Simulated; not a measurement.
# Band gap in an electric field: tetragonal SnO monolayer

Runs of a tetragonal SnO monolayer, by RPBE; each point is a run of its own. Spin–orbit coupling is left out.

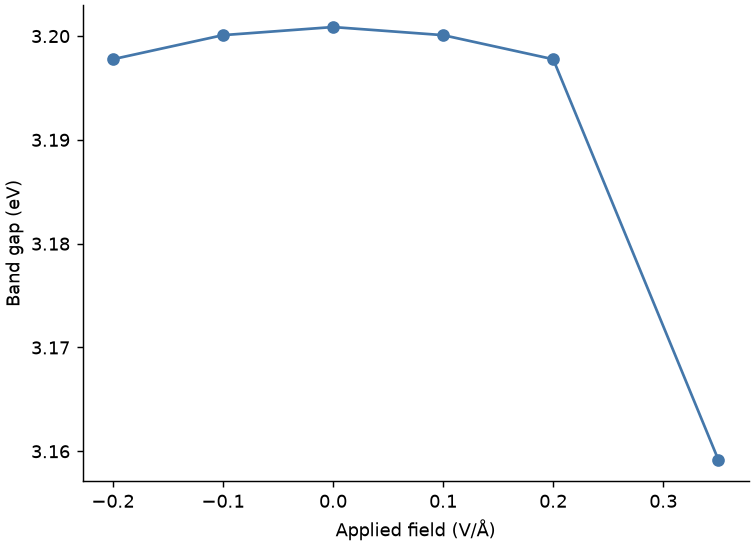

Without a field the gap is 3.20 eV; at 0.35 V/Å it is 3.16 eV.

```
Applied field (V/Å)  Band gap (eV)
               −0.2           3.20
               −0.1           3.20
                  0           3.20
                0.1           3.20
                0.2           3.20
               0.35           3.16
```

Unless a measurement is named, the values are calculated.

Measured cost of this study's runs, whether or not they are used above (RPBE-D3(BJ), SnO, 4 atoms, k-mesh 12×12×1, cutoff 420 eV), all on 2 threads of Arm Neoverse N1, shared host:

| run | runs | wall time |
| --- | --- | --- |
| SCF, bands and DOS | 2 | 62 to 66 s each |
| SCF and bands | 4 | 40 to 42 s each |
